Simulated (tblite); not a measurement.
# Geometry relaxation of C$_{6}$H$_{14}$O$_{2}$Si (part 1 of 4)

System: C$_{6}$H$_{14}$O$_{2}$Si.
Method: GFN2-xTB geometry optimisation, gas phase (tblite 0.8.0).

It belongs to a series of runs on one base structure; here: H on Si replaced by cBu.

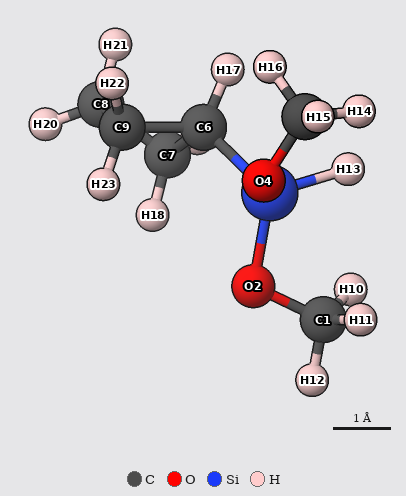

The input geometry (ball-and-stick view, seen at a tilt; atoms are numbered from 1 in the order of the input). Bond lengths as drawn: C–C 1.53 Å, C–H 1.09 to 1.12 Å, C–O 1.40 Å, C–Si 1.83 Å, H–Si 1.50 Å and O–Si 1.71 to 1.74 Å.

Input file
```
{"job": {"kind": "relax", "xc": "GFN2-xTB", "basis": "xTB"}, "charge": 0, "multiplicity": 1}
C     -2.415300    -1.976900    -0.087800
O     -1.273400    -1.479100    -0.718100
Si    -0.865800    -0.014400     0.058400
O     -1.366200     1.284100    -0.979000
C     -1.569300     2.449000    -0.233200
C      0.915300     0.186800     0.416600
C      1.710200    -1.101000     0.607800
C      2.894900    -0.292800     0.080400
C      1.842500     0.399600    -0.779500
H     -2.209600    -2.108300     1.001300
H     -3.297400    -1.304500    -0.259500
H     -2.668600    -2.933100    -0.588800
H     -1.608300     0.166400     1.343900
H     -2.065800     2.252900     0.727200
H     -2.183300     3.200700    -0.775800
H     -0.547700     2.831400     0.016200
H      1.074400     0.948100     1.205800
H      1.372500    -1.826300    -0.150300
H      1.799000    -1.453100     1.647900
H      3.642200    -0.878800    -0.466000
H      3.241400     0.417400     0.839700
H      2.039600     1.465300    -0.990800
H      1.533900    -0.206500    -1.633200
```

The first line tells a small driver script what to run in tblite; the rest is the geometry in Å.

Hardware: 1 CPU thread, shared host.

Run as:
```bash
OMP_NUM_THREADS=1 python <driver script> task.json out
```

The program's output
```
step      E/eV     max force
  0    -812.59872    3.008
  1    -812.98755    1.325
  2    -813.18393    1.252
  3    -813.26758    0.890
  4    -813.36179    0.431
  5    -813.39425    0.436
  6    -813.45952    0.431
  7    -813.49044    0.500
  8    -813.53536    0.462
  9    -813.57460    0.449
 10    -813.62315    0.515
 11    -813.67211    0.433
 12    -813.71543    0.390
 13    -813.74196    0.455
 14    -813.75822    0.376
 15    -813.77026    0.273
 16    -813.77965    0.232
 17    -813.78809    0.226
 18    -813.79733    0.254
 19    -813.80784    0.326
 20    -813.81888    0.324
 21    -813.82901    0.233
 22    -813.83750    0.183
 23    -813.84526    0.207
 24    -813.85337    0.207
 25    -813.86148    0.223
 26    -813.86861    0.158
 27    -813.87470    0.160
 28    -813.88047    0.167
 29    -813.88700    0.195
 30    -813.89536    0.252
 31    -813.90514    0.248
 32    -813.91489    0.222
 33    -813.92379    0.253
 34    -813.93119    0.270
 35    -813.93874    0.245
 36    -813.94657    0.185
 37    -813.95677    0.206
 38    -813.96138    0.234
 39    -813.97033    0.227
 40    -813.97550    0.176
 41    -813.97993    0.145
 42    -813.98310    0.132
 43    -813.98657    0.123
 44    -813.99009    0.145
 45    -813.99287    0.109
 46    -813.99473    0.096
 47    -813.99607    0.096
 48    -813.99766    0.090
 49    -813.99938    0.087
 50    -814.00102    0.075
 51    -814.00274    0.086
 52    -814.00495    0.093
 53    -814.00752    0.105
 54    -814.00947    0.097
 55    -814.01002    0.142
 56    -814.01123    0.067
 57    -814.01197    0.062
 58    -814.01378    0.075
 59    -814.01512    0.091
 60    -814.01671    0.088
 61    -814.01774    0.071
 62    -814.01902    0.067
 63    -814.01989    0.051
 64    -814.02051    0.045
 65    -814.02090    0.044
 66    -814.02123    0.040
 67    -814.02156    0.046
 68    -814.02190    0.039
 69    -814.02222    0.037
 70    -814.02251    0.039
 71    -814.02273    0.037
 72    -814.02289    0.027
 73    -814.02301    0.024
 74    -814.02313    0.025
 75    -814.02329    0.028
 76    -814.02348    0.029
 77    -814.02368    0.035
 78    -814.02386    0.037
 79    -814.02408    0.038
 80    -814.02437    0.040
 81    -814.02473    0.043
 82    -814.02510    0.042
 83    -814.02544    0.042
 84    -814.02581    0.045
 85    -814.02624    0.043
 86    -814.02672    0.047
 87    -814.02711    0.046
 88    -814.02745    0.045
 89    -814.02771    0.036
 90    -814.02797    0.025
 91    -814.02813    0.025
 92    -814.02829    0.024
 93    -814.02843    0.024
 94    -814.02855    0.022
 95    -814.02862    0.018
 96    -814.02867    0.015
 97    -814.02871    0.012
 98    -814.02876    0.013
 99    -814.02880    0.013
100    -814.02884    0.014
101    -814.02888    0.015
102    -814.02894    0.019
103    -814.02903    0.021
104    -814.02913    0.020
105    -814.02922    0.024
106    -814.02933    0.024
107    -814.02947    0.028
108    -814.02964    0.031
109    -814.02982    0.032
110    -814.03000    0.034
111    -814.03019    0.041
112    -814.03046    0.037
113    -814.03076    0.038
114    -814.03103    0.038
115    -814.03117    0.031
116    -814.03126    0.018
117    -814.03131    0.021
118    -814.03141    0.025
119    -814.03148    0.026
120    -814.03155    0.021
121    -814.03161    0.014
122    -814.03164    0.011
123    -814.03167    0.009
```

Trajectory as extended XYZ (Å, eV, eV/Å), 36 of the 124 frames kept, from step=0 to step=123
```
23
Properties=species:S:1:pos:R:3:forces:R:3 step=0 energy=-812.59872
C    -2.4153   -1.9769   -0.0878   -0.9820  -0.7070  -0.2870
O    -1.2734   -1.4791   -0.7181    0.5070   2.0770   1.2960
Si   -0.8658   -0.0144    0.0584   -2.0760   0.3580  -2.1470
O    -1.3662    1.2841   -0.9790   -0.1380  -1.6360   1.5520
C    -1.5693    2.4490   -0.2332    0.6070   0.8670   0.2080
C     0.9153    0.1868    0.4166   -0.3330  -0.2090  -0.1420
C     1.7102   -1.1010    0.6078    0.5620   0.2300   1.4030
C     2.8949   -0.2928    0.0804    0.0770  -0.9290  -0.9850
C     1.8425    0.3996   -0.7795    0.5170   1.7140   0.3380
H    -2.2096   -2.1083    1.0013   -0.5360  -0.1680  -0.8310
H    -3.2974   -1.3045   -0.2595    0.6780  -0.4330   0.3920
H    -2.6686   -2.9331   -0.5888    0.2240   0.2720   0.4710
H    -1.6083    0.1664    1.3439    0.0890  -0.2090  -0.3960
H    -2.0658    2.2529    0.7272   -0.0250   0.0710  -0.2440
H    -2.1833    3.2007   -0.7758    0.6180  -0.5730   0.0380
H    -0.5477    2.8314    0.0162   -0.8250   0.3130  -0.2050
H     1.0744    0.9481    1.2058    0.2020  -0.5320  -0.3840
H     1.3725   -1.8263   -0.1503    0.2360   0.0230   0.8530
H     1.7990   -1.4531    1.6479   -0.1770  -0.4110  -0.5310
H     3.6422   -0.8788   -0.4660    0.3320   0.4290   0.4190
H     3.2414    0.4174    0.8397    0.4200  -0.5300  -0.3440
H     2.0396    1.4653   -0.9908   -0.1180  -0.5050  -0.5260
H     1.5339   -0.2065   -1.6332    0.1400   0.4870   0.0520
23
Properties=species:S:1:pos:R:3:forces:R:3 step=4 energy=-813.36179
C    -2.4351   -1.9953   -0.1078   -0.2440  -0.1400   0.0520
O    -1.2924   -1.4022   -0.6476    0.1600   0.0400  -0.1930
Si   -0.9308    0.0248    0.0195    0.0640  -0.0230  -0.0690
O    -1.4292    1.2612   -0.9066   -0.2050  -0.2680  -0.1320
C    -1.5543    2.4625   -0.2183   -0.0530   0.3840   0.0790
C     0.8825    0.1693    0.3922    0.3190   0.0630   0.0120
C     1.7252   -1.0807    0.6491    0.0640  -0.1230   0.0960
C     2.8970   -0.3150    0.0485    0.1070  -0.0480  -0.0190
C     1.8537    0.4478   -0.7615    0.1420   0.1450  -0.1090
H    -2.2646   -2.1381    0.9525   -0.1990  -0.2870   0.2530
H    -3.2798   -1.3274   -0.2326   -0.3340  -0.0480  -0.0370
H    -2.6456   -2.9468   -0.5801    0.1460  -0.1170  -0.2220
H    -1.6059    0.1454    1.3058   -0.2520  -0.0290   0.3250
H    -2.0679    2.2739    0.7179   -0.1100   0.2880   0.2790
H    -2.1373    3.1622   -0.8004   -0.0480   0.1500  -0.2940
H    -0.5730    2.8776    0.0035    0.0630   0.1290  -0.0330
H     1.0784    0.9017    1.1763   -0.0900   0.0280   0.0930
H     1.3965   -1.8322   -0.0565   -0.0330  -0.4050   0.0720
H     1.7931   -1.4984    1.6488    0.0490   0.0880   0.0930
H     3.6925   -0.8611   -0.4520   -0.0040  -0.0010  -0.0740
H     3.2941    0.3569    0.7992    0.4140   0.0250   0.1150
H     2.0447    1.4791   -1.0454    0.0470   0.0430   0.0070
H     1.5537   -0.1384   -1.6215   -0.0020   0.1060  -0.2950
23
Properties=species:S:1:pos:R:3:forces:R:3 step=7 energy=-813.49044
C    -2.4579   -2.0131   -0.1119   -0.0510  -0.0850   0.0230
O    -1.3079   -1.3904   -0.6395   -0.2090  -0.0610   0.1950
Si   -0.9331    0.0375    0.0322   -0.2020  -0.1450  -0.0060
O    -1.4961    1.2614   -0.8889    0.2040   0.0670   0.4510
C    -1.5657    2.4948   -0.2101   -0.0980   0.0210  -0.1700
C     0.8997    0.1674    0.3787   -0.0500  -0.0290   0.0370
C     1.7378   -1.0882    0.6620    0.1590  -0.0400  -0.1560
C     2.9160   -0.3206    0.0418    0.1070  -0.0020   0.0300
C     1.8750    0.4678   -0.7686    0.1510  -0.1390  -0.0010
H    -2.3196   -2.1933    0.9596   -0.0400  -0.0880  -0.1220
H    -3.3203   -1.3492   -0.2276   -0.0200  -0.3070  -0.1100
H    -2.6141   -2.9701   -0.6118    0.0110   0.1830  -0.1110
H    -1.6361    0.1301    1.3258    0.0070  -0.0030   0.0810
H    -2.0801    2.3323    0.7446    0.0470   0.3950  -0.1700
H    -2.1229    3.1673   -0.8535   -0.0900   0.1840   0.0530
H    -0.5715    2.9163   -0.0083   -0.1840  -0.1910  -0.1120
H     1.0680    0.8861    1.1778    0.0470   0.1290   0.1130
H     1.4063   -1.8883    0.0033    0.0530  -0.0610  -0.0580
H     1.8003   -1.5038    1.6698    0.1140   0.3750  -0.0060
H     3.7171   -0.8585   -0.4620   -0.1610  -0.1380  -0.1850
H     3.3753    0.3264    0.7903    0.0070   0.0130   0.0080
H     2.0584    1.5013   -1.0677    0.1080  -0.0500   0.2870
H     1.5665   -0.0863   -1.6530    0.0910  -0.0280  -0.0720
23
Properties=species:S:1:pos:R:3:forces:R:3 step=11 energy=-813.67211
C    -2.5082   -2.0679   -0.1169    0.0220  -0.0610  -0.1510
O    -1.3764   -1.3872   -0.5822    0.1320   0.1430   0.0430
Si   -0.9628    0.0234    0.0909    0.2120   0.1680   0.3140
O    -1.5502    1.2731   -0.7709   -0.1560  -0.0680  -0.2020
C    -1.6077    2.5610   -0.2329    0.0910   0.0270   0.0920
C     0.9172    0.1514    0.3667   -0.0400  -0.0720  -0.0590
C     1.7835   -1.0981    0.6548   -0.1390   0.1530   0.1810
C     2.9655   -0.3376    0.0261   -0.1860  -0.0970  -0.1750
C     1.9242    0.4696   -0.7702   -0.2290   0.0910   0.1160
H    -2.4113   -2.3043    0.9442    0.0240  -0.0610  -0.0310
H    -3.4025   -1.4654   -0.2543   -0.1450  -0.0070  -0.0580
H    -2.5741   -2.9760   -0.6994   -0.1500  -0.2880  -0.0750
H    -1.6724    0.1057    1.3822    0.1540  -0.0140   0.1490
H    -2.0995    2.5381    0.7406   -0.2060   0.1060  -0.0310
H    -2.1319    3.2249   -0.9194   -0.0350  -0.1220   0.0000
H    -0.6030    2.9316   -0.0608    0.2670   0.1940  -0.0830
H     1.0663    0.8785    1.1868    0.0700  -0.2340  -0.3050
H     1.4487   -1.9692    0.0749    0.2000   0.3840   0.0190
H     1.8522   -1.4007    1.6975    0.1490   0.0410   0.0610
H     3.7096   -0.9004   -0.5343   -0.0610  -0.0870  -0.0570
H     3.4876    0.2799    0.7714   -0.2380  -0.1440  -0.2370
H     2.1167    1.5164   -1.0077    0.1030   0.0100   0.2200
H     1.6238   -0.0198   -1.7039    0.1610  -0.0620   0.2710
23
Properties=species:S:1:pos:R:3:forces:R:3 step=14 energy=-813.75822
C    -2.5338   -2.1066   -0.1398   -0.0180   0.0030  -0.0590
O    -1.4090   -1.3673   -0.5331    0.0510  -0.0110  -0.0710
Si   -0.9701    0.0330    0.1507   -0.1400   0.0320  -0.1240
O    -1.5938    1.2779   -0.7070   -0.0760   0.0210   0.0060
C    -1.6185    2.5983   -0.2393    0.0940   0.0570   0.0070
C     0.9163    0.1333    0.3535    0.0480   0.0770   0.0310
C     1.7994   -1.0849    0.6701    0.0320  -0.0480   0.0800
C     2.9715   -0.3591   -0.0024   -0.0560  -0.0040   0.0280
C     1.9310    0.4786   -0.7571    0.0690   0.0140  -0.0840
H    -2.4602   -2.3742    0.9185    0.0220  -0.0710  -0.0930
H    -3.4568   -1.5406   -0.2783    0.0290   0.0380  -0.0750
H    -2.5689   -3.0047   -0.7541    0.0120  -0.0460   0.0270
H    -1.6691    0.0906    1.4353    0.1380   0.0360   0.3480
H    -2.1304    2.6709    0.7235   -0.0170  -0.0870   0.0070
H    -2.1388    3.2391   -0.9531    0.0440  -0.1790  -0.1050
H    -0.5990    2.9586   -0.1040    0.0690   0.1180  -0.0270
H     1.0772    0.8515    1.1596    0.0410   0.1430   0.0930
H     1.4966   -1.9683    0.1179   -0.0730  -0.0490  -0.0550
H     1.9015   -1.3333    1.7207    0.0660  -0.0940   0.1330
H     3.6925   -0.9369   -0.5843   -0.1960  -0.0290   0.0000
H     3.5199    0.2353    0.7288    0.0080   0.0550  -0.0590
H     2.1624    1.5257   -0.9417   -0.0420   0.0780   0.0980
H     1.6753    0.0102   -1.7012   -0.1060  -0.0520  -0.1060
23
Properties=species:S:1:pos:R:3:forces:R:3 step=18 energy=-813.79733
C    -2.5386   -2.1174   -0.1607    0.0540   0.0100  -0.0130
O    -1.4124   -1.3628   -0.5311   -0.0560   0.0400   0.0240
Si   -0.9882    0.0386    0.1670    0.1600  -0.0610   0.1880
O    -1.6137    1.2830   -0.6865    0.0920  -0.0550   0.1000
C    -1.6085    2.6127   -0.2411   -0.0700  -0.0730  -0.0550
C     0.9162    0.1411    0.3614   -0.0530  -0.0220   0.0800
C     1.8007   -1.0847    0.6883   -0.0660   0.0670  -0.0230
C     2.9615   -0.3653   -0.0066   -0.0070   0.0130  -0.0090
C     1.9303    0.4804   -0.7614   -0.1530  -0.0220   0.1010
H    -2.4672   -2.4044    0.8911   -0.0090   0.0080  -0.0040
H    -3.4630   -1.5542   -0.3030    0.0450   0.0030  -0.0540
H    -2.5669   -3.0215   -0.7675    0.0570   0.0380  -0.0900
H    -1.6253    0.0940    1.5071    0.1880   0.0000  -0.0740
H    -2.1367    2.6923    0.7145    0.1120   0.0360  -0.0400
H    -2.1326    3.2118   -0.9835    0.0180   0.0410  -0.0620
H    -0.5870    2.9862   -0.1216   -0.0890  -0.0530  -0.0010
H     1.0889    0.8696    1.1626   -0.0270   0.0220  -0.0270
H     1.4962   -1.9664    0.1245   -0.0690   0.0500   0.1350
H     1.9279   -1.3321    1.7436   -0.0490  -0.0370  -0.1240
H     3.6500   -0.9602   -0.6021   -0.0050  -0.0620  -0.0120
H     3.5276    0.2358    0.7038    0.0560   0.0060  -0.0350
H     2.1662    1.5367   -0.9037   -0.0680  -0.1010  -0.0750
H     1.6700    0.0138   -1.7120   -0.0610   0.1520   0.0710
23
Properties=species:S:1:pos:R:3:forces:R:3 step=21 energy=-813.82901
C    -2.5444   -2.1373   -0.1871    0.0150   0.0330   0.0100
O    -1.4354   -1.3452   -0.5113    0.1260   0.0520   0.0240
Si   -0.9926    0.0322    0.2199    0.2310   0.0140  -0.0250
O    -1.6273    1.2772   -0.6216    0.0450  -0.1220  -0.0570
C    -1.6144    2.6267   -0.2578    0.0270  -0.0480  -0.0090
C     0.9102    0.1444    0.3825    0.1180  -0.0020  -0.0060
C     1.8009   -1.0750    0.7053    0.0280   0.0110   0.0360
C     2.9572   -0.3742   -0.0170   -0.0770  -0.0350  -0.0740
C     1.9144    0.4818   -0.7492    0.0020   0.0430   0.0200
H    -2.4930   -2.4532    0.8551   -0.0120   0.0270   0.0930
H    -3.4715   -1.5876   -0.3428   -0.0740   0.0180  -0.0260
H    -2.5446   -3.0298   -0.8110    0.0990   0.0440  -0.1470
H    -1.5479    0.0928    1.5802   -0.0060  -0.0460   0.0800
H    -2.1266    2.7544    0.6965   -0.0710   0.1090   0.0150
H    -2.1214    3.1944   -1.0380   -0.0530  -0.0250   0.0210
H    -0.5976    3.0087   -0.1501    0.0770  -0.0800  -0.0330
H     1.0959    0.8921    1.1646   -0.0710  -0.0660   0.0090
H     1.4876   -1.9703    0.1699   -0.0870   0.0760   0.0220
H     1.9543   -1.3238    1.7526   -0.0610   0.0220   0.0700
H     3.6023   -1.0006   -0.6328    0.0160   0.0530   0.0390
H     3.5657    0.2270    0.6651   -0.0630  -0.1370  -0.1140
H     2.1650    1.5346   -0.8703   -0.0750   0.0350  -0.0670
H     1.6586    0.0577   -1.7198   -0.1340   0.0250   0.1200
```

Run time: the GFN2-xTB geometry optimisation behind this (23 atoms in its input) needed 1.3 s of wall time on one thread of Arm Neoverse V1, with a peak memory of 0.17 GiB. The machine was shared with other jobs, which can slow a run.
